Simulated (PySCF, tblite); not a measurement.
# C5H14BBrSi: geometry, infrared bands and NMR shifts

What infrared bands and NMR shifts should C5H14BBrSi (`CCB(C)CC[SiH2]Br`) show?

Programs: tblite 0.8.0 and PySCF 2.14.0, with density-fitted response routines of our own. Each step states its level of theory. These are calculated values for one molecule in the gas phase, unless marked as measured. Atoms count from 0, in the outputs and in this text.

## Step 1: Starting geometry

22 atoms, charge 0, multiplicity 1; geometry from: force field or distance geometry start.

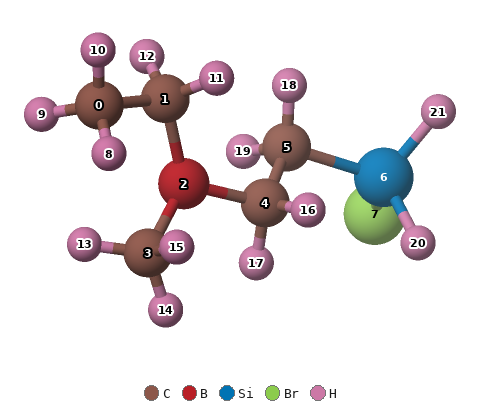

As it starts; carbon brown, boron red, silicon blue, bromine green, hydrogen pink, atoms numbered.

## Step 2: Geometry optimisation with GFN2-xTB

Job settings and geometry (Å):

```
{"job": {"kind": "relax", "xc": "GFN2-xTB", "basis": "xTB"}, "charge": 0, "multiplicity": 1}
C     -2.965200     0.587200    -0.111700
C     -1.497200     0.953100    -0.074300
B     -0.601200    -0.372400    -0.308200
C     -1.425400    -1.713800    -0.089800
C      0.912100    -0.445200     0.149900
C      1.749000     0.663400    -0.401900
Si     3.511000     0.442500     0.215900
Br     4.952900     0.045100    -1.457700
H     -3.202100    -0.287400     0.541600
H     -3.313900     0.363300    -1.150600
H     -3.542400     1.449200     0.306100
H     -1.328100     1.342000     0.963100
H     -1.345900     1.706200    -0.836700
H     -2.253800    -1.711500    -0.804900
H     -0.762500    -2.591200    -0.180300
H     -1.774000    -1.665400     0.993900
H      0.932100    -0.558700     1.225800
H      1.286400    -1.424200    -0.286500
H      1.406200     1.675200    -0.158700
H      1.788300     0.588600    -1.515100
H      3.607300    -0.672500     1.180400
H      3.856000     1.646100     0.997200
```

On the command line:

```console
$ OMP_NUM_THREADS=1 python probes_run.py task.json out
```

One launch serves the whole session: the jobs run in the order shown.

Output:

```text
step      E/eV     max force
  0    -677.20970    2.351
  1    -677.51778    1.675
  2    -677.70046    0.745
  3    -677.77439    0.598
  4    -677.82837    0.498
  5    -677.86394    0.448
  6    -677.90840    0.535
  7    -677.94595    0.473
  8    -677.97172    0.308
  9    -677.98802    0.242
 10    -678.00188    0.269
 11    -678.01593    0.364
 12    -678.03140    0.370
 13    -678.04491    0.277
 14    -678.05416    0.229
 15    -678.06067    0.200
 16    -678.06605    0.161
 17    -678.07078    0.157
 18    -678.07493    0.165
 19    -678.07845    0.133
 20    -678.08154    0.128
 21    -678.08440    0.107
 22    -678.08725    0.115
 23    -678.09023    0.107
 24    -678.09336    0.132
 25    -678.09640    0.133
 26    -678.09920    0.123
 27    -678.10209    0.122
 28    -678.10560    0.136
 29    -678.10990    0.163
 30    -678.11447    0.160
 31    -678.11837    0.128
 32    -678.12127    0.116
 33    -678.12390    0.114
 34    -678.12707    0.143
 35    -678.13063    0.127
 36    -678.13391    0.125
 37    -678.13657    0.110
 38    -678.13877    0.110
 39    -678.14063    0.109
 40    -678.14208    0.120
 41    -678.14354    0.098
 42    -678.14489    0.083
 43    -678.14598    0.101
 44    -678.14686    0.085
 45    -678.14765    0.057
 46    -678.14827    0.075
 47    -678.14894    0.084
 48    -678.14970    0.074
 49    -678.15047    0.057
 50    -678.15121    0.060
 51    -678.15197    0.088
 52    -678.15276    0.103
 53    -678.15347    0.079
 54    -678.15400    0.046
 55    -678.15440    0.045
 56    -678.15482    0.070
 57    -678.15534    0.080
 58    -678.15583    0.058
 59    -678.15621    0.043
 60    -678.15655    0.060
 61    -678.15695    0.089
 62    -678.15744    0.093
 63    -678.15794    0.065
 64    -678.15842    0.050
 65    -678.15894    0.069
 66    -678.15963    0.103
 67    -678.16052    0.107
 68    -678.16145    0.067
 69    -678.16232    0.057
 70    -678.16322    0.079
 71    -678.16435    0.103
 72    -678.16566    0.103
 73    -678.16698    0.082
 74    -678.16826    0.076
 75    -678.16950    0.143
 76    -678.17067    0.168
 77    -678.17227    0.102
 78    -678.17431    0.067
 79    -678.17561    0.112
 80    -678.17788    0.189
 81    -678.18113    0.218
 82    -678.18480    0.270
 83    -678.19030    0.263
 84    -678.19377    0.182
 85    -678.19719    0.116
 86    -678.20147    0.102
 87    -678.20528    0.103
 88    -678.20699    0.108
 89    -678.20852    0.096
 90    -678.21028    0.089
 91    -678.21296    0.119
 92    -678.21493    0.110
 93    -678.21663    0.062
 94    -678.21721    0.050
 95    -678.21745    0.040
 96    -678.21769    0.033
 97    -678.21804    0.034
 98    -678.21835    0.038
 99    -678.21874    0.044
100    -678.21912    0.047
101    -678.21951    0.046
102    -678.21985    0.034
103    -678.22018    0.038
104    -678.22049    0.032
105    -678.22077    0.031
106    -678.22102    0.029
107    -678.22125    0.031
108    -678.22152    0.044
109    -678.22184    0.040
110    -678.22217    0.044
111    -678.22245    0.035
112    -678.22267    0.041
113    -678.22288    0.035
114    -678.22311    0.047
115    -678.22337    0.045
116    -678.22361    0.032
117    -678.22382    0.027
118    -678.22397    0.028
119    -678.22408    0.028
120    -678.22417    0.019
121    -678.22427    0.021
122    -678.22440    0.024
123    -678.22454    0.034
124    -678.22467    0.028
125    -678.22476    0.026
126    -678.22485    0.022
127    -678.22493    0.028
128    -678.22502    0.027
129    -678.22508    0.018
130    -678.22513    0.016
131    -678.22516    0.015
132    -678.22521    0.017
133    -678.22526    0.013
134    -678.22533    0.018
135    -678.22540    0.021
136    -678.22548    0.020
137    -678.22555    0.016
138    -678.22561    0.014
139    -678.22567    0.018
140    -678.22574    0.021
141    -678.22584    0.022
142    -678.22597    0.028
143    -678.22614    0.031
144    -678.22636    0.030
145    -678.22658    0.026
146    -678.22679    0.023
147    -678.22697    0.037
148    -678.22710    0.031
149    -678.22728    0.029
150    -678.22747    0.033
151    -678.22763    0.029
152    -678.22779    0.031
153    -678.22790    0.021
154    -678.22797    0.018
155    -678.22802    0.017
156    -678.22807    0.015
157    -678.22811    0.012
158    -678.22815    0.012
159    -678.22819    0.014
160    -678.22824    0.016
161    -678.22828    0.015
162    -678.22831    0.011
163    -678.22833    0.011
164    -678.22835    0.010
```

The steps of the relaxation: (not every step is listed)

```
step  energy from step 0 (eV)  largest force (eV/Å)
   0                   0.0000                2.3506
   1                  -0.3081                1.6749
   2                  -0.4908                0.7448
   3                  -0.5647                0.5979
   4                  -0.6187                0.4984
   5                  -0.6542                0.4478
   6                  -0.6987                0.5349
   7                  -0.7363                0.4735
   8                  -0.7620                0.3085
  23                  -0.8805                0.1067
  38                  -0.9291                0.1103
  53                  -0.9438                0.0793
  68                  -0.9517                0.0672
  83                  -0.9806                0.2631
  98                  -1.0086                0.0375
 113                  -1.0132                0.0355
 128                  -1.0153                0.0269
 143                  -1.0164                0.0314
 158                  -1.0185                0.0119
 159                  -1.0185                0.0142
 160                  -1.0185                0.0157
 161                  -1.0186                0.0150
 162                  -1.0186                0.0107
 163                  -1.0186                0.0108
 164                  -1.0186                0.0095
```

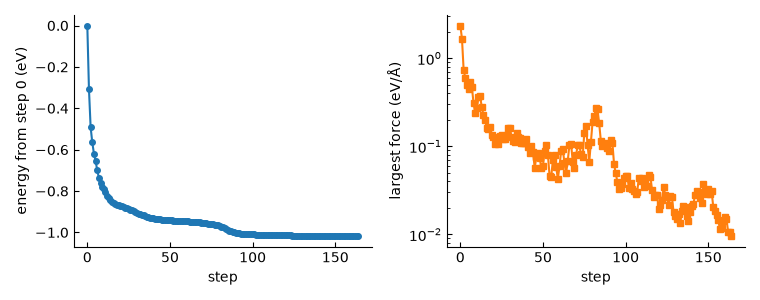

Energy and force, step by step.

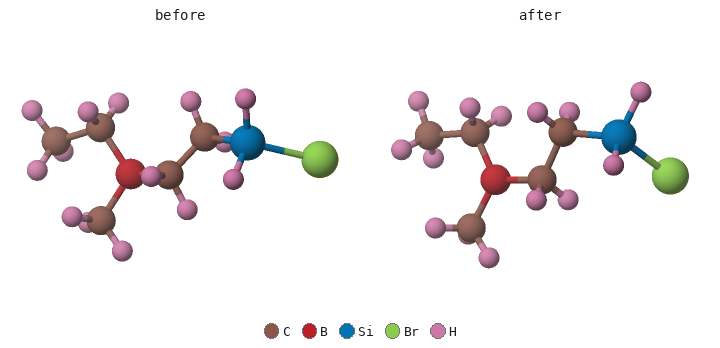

The geometry before (left) and after (right).

Close pairs (by a distance rule), those that changed most:

```
  bond  before (Å)  after (Å)  change (Å)
C3–H15       1.139      1.089      -0.050
 C4–C5       1.495      1.536      +0.041
C4–H17       1.135      1.097      -0.039
 C1–B2       1.617      1.582      -0.035
 C0–H9       1.118      1.087      -0.031
 C0–H8       1.117      1.087      -0.030
C0–H10       1.118      1.089      -0.030
C1–H11       1.121      1.095      -0.025
```

The end geometry stands in the next job.

## Step 3: Harmonic vibrations with GFN2-xTB

Job settings and geometry (Å):

```
{"job": {"kind": "ir", "xc": "GFN2-xTB", "basis": "xTB"}, "charge": 0, "multiplicity": 1}
C     -2.962973     0.770884    -0.219629
C     -1.435975     0.836050    -0.166763
B     -0.659256    -0.536423    -0.046106
C     -1.427934    -1.910753    -0.037253
C      0.922864    -0.564011     0.053009
C      1.648579     0.784239     0.171039
Si     3.532390     0.617266     0.251933
Br     4.197474    -0.392418    -1.616626
H     -3.359596     0.313755     0.683880
H     -3.292903     0.181618    -1.071534
H     -3.391175     1.767872    -0.310410
H     -1.147927     1.490040     0.663353
H     -1.083748     1.355671    -1.064978
H     -2.026583    -2.024302    -0.939906
H     -0.779336    -2.780240     0.038495
H     -2.136872    -1.953726     0.788656
H      1.218538    -1.203620     0.891992
H      1.291665    -1.086638    -0.837889
H      1.301411     1.305062     1.065713
H      1.372265     1.414941    -0.677486
H      3.979830    -0.262968     1.323967
H      4.228854     1.897087     0.254125
```

Output:

```text
mode    cm-1     km/mol
  1      17.7      2.68
  2      41.4      3.84
  3      53.7      1.02
  4      64.0      0.88
  5     102.2      1.15
  6     105.9      2.64
  7     132.3      1.44
  8     204.5      2.97
  9     224.1      0.52
 10     253.6      6.65
 11     315.6      1.62
 12     331.1      2.16
 13     407.8      9.72
 14     446.8     15.99
 15     479.8     57.05
 16     594.3      9.70
 17     612.9      1.36
 18     659.1     13.03
 19     675.6     15.79
 20     693.7    234.06
 21     768.0    105.77
 22     789.1    316.81
 23     795.1    284.15
 24     855.0     21.92
 25     861.4      0.76
 26     977.9      9.77
 27    1004.7     25.88
 28    1046.6     74.20
 29    1067.1     64.79
 30    1073.9     19.51
 31    1125.4     60.95
 32    1155.5     96.33
 33    1222.8     73.63
 34    1239.0      2.78
 35    1262.7      1.60
 36    1318.4     28.12
 37    1333.8     27.46
 38    1386.8     31.25
 39    1416.8      0.45
 40    1457.2      8.72
 41    1460.3      6.36
 42    1478.1      4.26
 43    1486.1      0.31
 44    1490.4      2.60
 45    1513.1      2.50
 46    1514.9      2.36
 47    2308.7    346.10
 48    2323.7    167.13
 49    2917.6     11.46
 50    2922.5     45.07
 51    2943.7     24.79
 52    2947.8     29.34
 53    2955.2     62.59
 54    2973.0     23.39
 55    3005.3     24.25
 56    3015.6     63.94
 57    3021.6      9.12
 58    3034.1     49.86
 59    3037.2     37.48
 60    3041.3     40.79
```

Which atoms move in the most intense modes:

```csv
cm⁻¹,km/mol,atoms
694,234.1,"H21 33 %, H20 33 %"
768,105.8,"H20 40 %, H21 28 %, C5 10 %"
789,316.8,"H21 20 %, H20 16 %, H19 14 %, C5 13 %"
795,284.1,"C5 38 %, Si6 28 %"
1047,74.2,"C5 25 %, C4 24 %, B2 14 %"
1156,96.3,B2 45 %
2309,346.1,"H20 57 %, H21 39 %"
2324,167.1,"H21 58 %, H20 40 %"
```

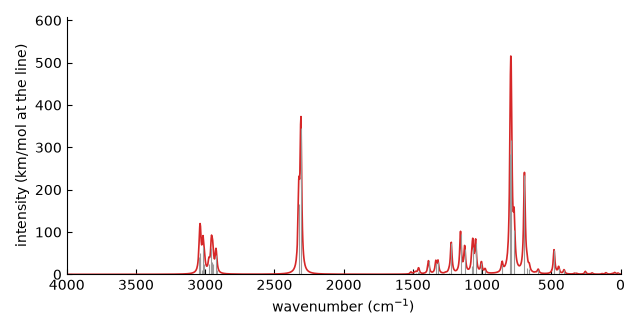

The infrared spectrum from these modes, unscaled. Lines are broadened to a width of 14 cm⁻¹ (Lorentzian).

## Step 4: Nuclear shieldings: PBE0/pcSseg-1

Same as in step 3 but for these lines:

```diff
@@ -1,2 +1,2 @@
-{"job": {"kind": "ir", "xc": "GFN2-xTB", "basis": "xTB"}, "charge": 0, "multiplicity": 1}
+{"job": {"kind": "nmr", "xc": "PBE0", "basis": "pcSseg-1"}, "charge": 0, "multiplicity": 1}
 C     -2.962973     0.770884    -0.219629
```

Level: GIAO PBE0/pcSseg-1 NMR shielding, non-relativistic, gas phase.

Output:

```text
coarse grid: 79432 points
cycle   1  E = -3086.4148819785  dE = -7.361e-01  |g| = 8.552e-01  |ddm| = 4.077e+00
cycle   2  E = -3086.4027292511  dE =  1.215e-02  |g| = 6.628e-01  |ddm| = 1.073e+00
cycle   3  E = -3086.4967365823  dE = -9.401e-02  |g| = 1.474e-01  |ddm| = 7.159e-01
cycle   4  E = -3086.5023526861  dE = -5.616e-03  |g| = 2.673e-02  |ddm| = 1.557e-01
cycle   5  E = -3086.5024633707  dE = -1.107e-04  |g| = 8.222e-03  |ddm| = 2.848e-02
cycle   6  E = -3086.5024804631  dE = -1.709e-05  |g| = 1.381e-03  |ddm| = 8.246e-03
cycle   7  E = -3086.5024807897  dE = -3.266e-07  |g| = 4.156e-04  |ddm| = 1.647e-03
final grid: 167456 points
cycle   8  E = -3086.5024965836  dE = -1.485e-07  |g| = 4.820e-04  |ddm| = 2.931e-03
cycle   9  E = -3086.5024965692  dE =  1.440e-08  |g| = 5.547e-04  |ddm| = 9.936e-04
cycle  10  E = -3086.5024966258  dE = -5.662e-08  |g| = 3.526e-05  |ddm| = 5.177e-04
cycle  11  E = -3086.5024966261  dE = -2.929e-10  |g| = 8.901e-06  |ddm| = 4.552e-05
converged SCF energy = -3086.5024966261

GIAO shielding tensors (ppm)
atom      isotropic    diamagn.    paramagn.     s11        s22        s33       span
  0 C      175.358     244.675     -69.317    168.994    172.144    184.936     15.942
  1 C      163.472     254.796     -91.324    141.141    169.266    180.009     38.868
  2 B        7.826     188.337    -180.511    -47.636    -42.411    113.525    161.161
  3 C      174.480     254.423     -79.943    154.544    183.729    185.166     30.622
  4 C      159.162     256.212     -97.051    136.031    165.225    176.230     40.199
  5 C      172.610     252.520     -79.910    167.059    171.468    179.302     12.243
  6 Si     356.045     876.832    -520.787    295.798    373.196    399.142    103.344
  7 Br    2821.403    3125.208    -303.805   2671.714   2888.769   2903.725    232.010
  8 H       30.660      29.582       1.078     26.546     28.942     36.492      9.947
  9 H       30.582      29.518       1.065     26.371     29.159     36.217      9.846
 10 H       30.452      27.762       2.690     25.041     28.644     37.671     12.630
 11 H       30.271      34.496      -4.225     23.750     31.811     35.251     11.501
 12 H       30.388      34.206      -3.817     24.084     31.797     35.285     11.201
 13 H       30.818      31.247      -0.430     26.379     30.082     35.993      9.613
 14 H       30.706      32.289      -1.584     26.412     30.710     34.995      8.582
 15 H       30.832      31.240      -0.409     26.201     30.153     36.141      9.940
 16 H       30.347      34.648      -4.300     25.305     30.173     35.564     10.259
 17 H       29.830      34.230      -4.399     23.274     32.443     33.774     10.500
 18 H       30.841      33.359      -2.518     25.521     29.927     37.075     11.554
 19 H       30.576      33.463      -2.888     25.357     30.684     35.685     10.328
 20 H       26.566      27.425      -0.859     21.969     24.924     32.805     10.836
 21 H       26.312      26.551      -0.239     21.274     24.869     32.793     11.519
```

It took 1.8 min on 1 thread of Arm Neoverse N1, shared host; peak memory 1.1 GiB.

Shifts follow as δ = σ(reference) − σ, with reference shieldings (ppm) from runs at the same level and on the same kind of geometry: 1H TMS 31.72, 13C TMS 186.9, 29Si TMS 349.2, 11B BF3·OEt2 100.1, 79Br HBr 2622. The references are single molecules in the gas phase. Atoms listed in one row are averaged.

```csv
atoms,environment,σ (ppm),δ (ppm),δ scaled to CDCl3
C4,sp3 CH2 bonded to B,159.2,27.8,25.2
C1,sp3 CH2 bonded to B,163.5,23.5,21.0
C5,sp3 CH2 bonded to Si,172.6,14.3,12.1
C3,methyl carbon bonded to B,174.5,12.4,10.2
C0,methyl carbon,175.4,11.6,9.4
"H20, H21","hydrogen on a silicon bonded to C, Br",26.44,5.28,–
"H16, H17",hydrogen on an sp3 CH2 bonded to B,30.09,1.63,1.64
"H11, H12",hydrogen on an sp3 CH2 bonded to B,30.33,1.39,1.41
"H8, H9, H10",hydrogen on a methyl carbon,30.56,1.15,1.19
"H18, H19",hydrogen on an sp3 CH2 bonded to Si,30.71,1.01,1.06
"H13, H14, H15",hydrogen on a methyl carbon bonded to B,30.79,0.93,0.98
B2,boron bonded to 3 C,7.8,92.2,–
Si6,"silicon bonded to C, Br, 2 H",356.0,-6.9,–
Br7,bromine bonded to Si,2821,-199,–
```

The scaled column applies a straight-line fit of computed shieldings to shifts measured in CDCl3, with any fitted terms for Cl, Br or S neighbours (root-mean-square error 0.16 ppm for H, 1.9 ppm for C).

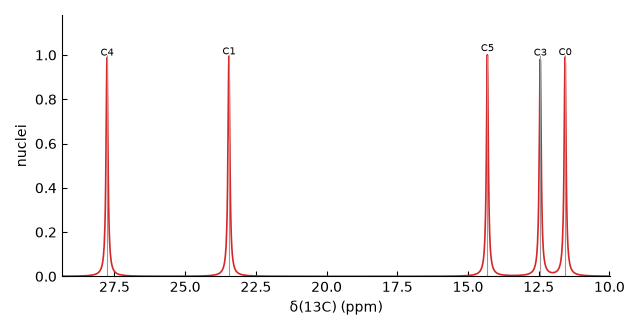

13C lines at the computed shifts, without couplings. Lines are broadened to a width of 0.08 ppm (Lorentzian).

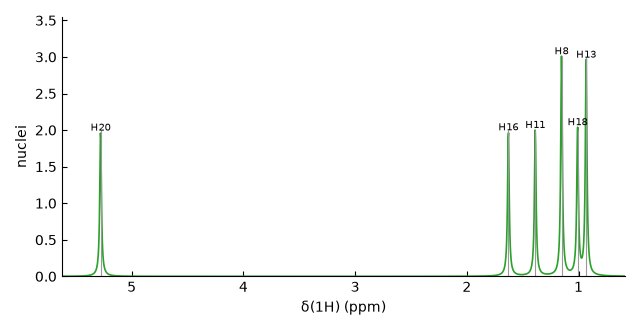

1H lines at the computed shifts, without couplings. Lines are broadened to a width of 0.02 ppm (Lorentzian).

The run also stored atomic charges by several schemes (e):

```
atoms  Mulliken    IAO  Hirshfeld  ESP fit
   C0     -0.25  -0.41      -0.12    -0.29
   C1     -0.54  -0.40      -0.14    -0.04
   B2      0.56   0.34       0.22     0.61
   C3     -0.52  -0.58      -0.19    -0.77
   C4     -0.50  -0.40      -0.14    -0.42
   C5     -0.53  -0.53      -0.16    -0.03
  Si6      0.74   0.73       0.33     0.19
  Br7     -0.39  -0.29      -0.13    -0.18
```

ESP fit charges:

C0 -0.29; C1 -0.04; B2 0.61; C3 -0.77; C4 -0.42; C5 -0.03; Si6 0.19; Br7 -0.18; H8 0.07; H9 0.06; H10 0.08; H11 -0.01; H12 0.02; H13 0.18; H14 0.16; H15 0.17; H16 0.10; H17 0.09; H18 0.06; H19 0.02; H20 -0.02; H21 -0.03

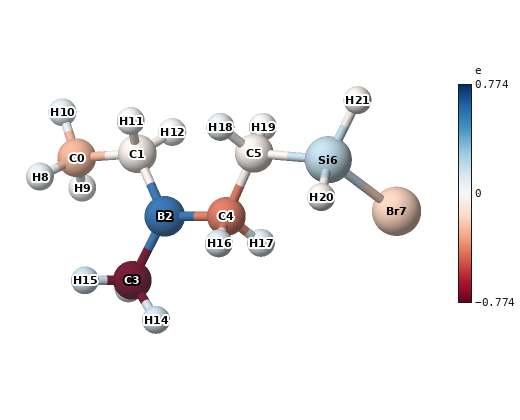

ESP fit charges, as colours on the atoms.

Mayer bond orders: C0–C1 1.08, C1–B2 0.98, B2–C3 1.06, B2–C4 0.99, C4–C5 1.05, C5–Si6 0.93, Si6–Br7 0.90.

Orbitals, density, ELF and potential are computed afterwards from the orbital file.

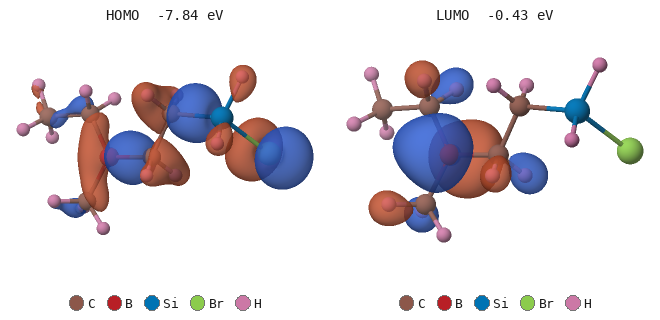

PBE0/pcSseg-1 orbitals near the gap, drawn at the value that encloses 70 % of each; the two colours are the two signs.

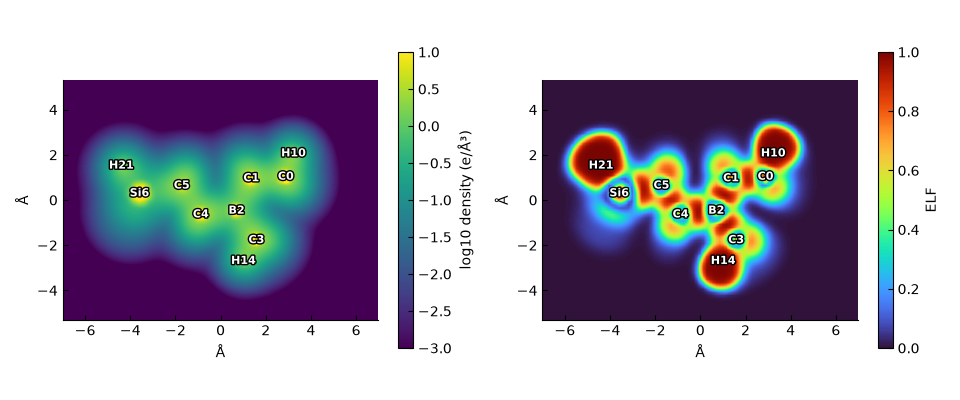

Density (left) and ELF (right) in a plane through or near 10 of the atoms.

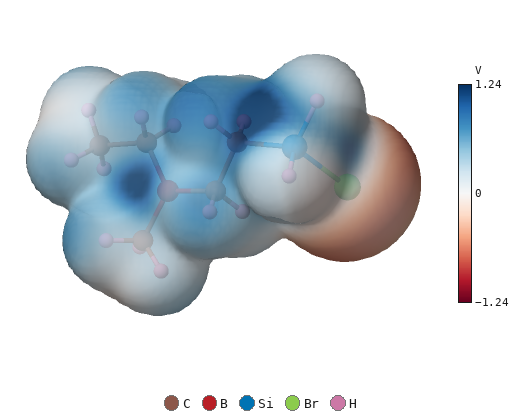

Electrostatic potential on the surface of density 0.002 e/bohr³; red is low, blue high. It runs from -0.66 V near Br7 to 1.24 V near H20.

## Step 5: Summary of results

```
                                                              quantity                                   value
                             strongest single infrared mode (GFN2-xTB)                   2309 cm⁻¹, 346 km/mol
                                          zero-point energy (GFN2-xTB)                          111.5 kcal/mol
                                13C shifts against TMS (PBE0/pcSseg-1)        27.8, 23.5, 14.3, 12.4, 11.6 ppm
1H shifts against TMS (PBE0/pcSseg-1, means over atoms taken as alike)  5.28, 1.63, 1.39, 1.15, 1.01, 0.93 ppm
                           11B shifts against BF3·OEt2 (PBE0/pcSseg-1)                                92.2 ppm
                               29Si shifts against TMS (PBE0/pcSseg-1)                                -6.9 ppm
                               79Br shifts against HBr (PBE0/pcSseg-1)                                -199 ppm
                                 surface potential, least and greatest                      -0.66 V and 1.24 V
```

**Reading.** Relaxing lowered the energy by 1.019 eV in 164 steps; the close pair that moved most is C3–H15, from 1.139 to 1.089 Å. No mode is imaginary among the 60: a minimum at this level. The strongest single mode, at 2309 cm⁻¹, moves mainly H20 and H21. GFN2-xTB is a fitted tight-binding method: band positions and strengths are rough. Its intensities can rank the bands wrongly. At PBE0/pcSseg-1: Shielding is most anisotropic at Br7 (span 232 ppm, paramagnetic term -304 ppm). At PBE0/pcSseg-1, counted by nearest atom on the grid, the HOMO lies on Br7 29 %; C4, C5 about 13 % each, the LUMO on B2 56 %. Spin-orbit coupling is left out, which matters for shieldings and couplings at and beside the heavy atoms.
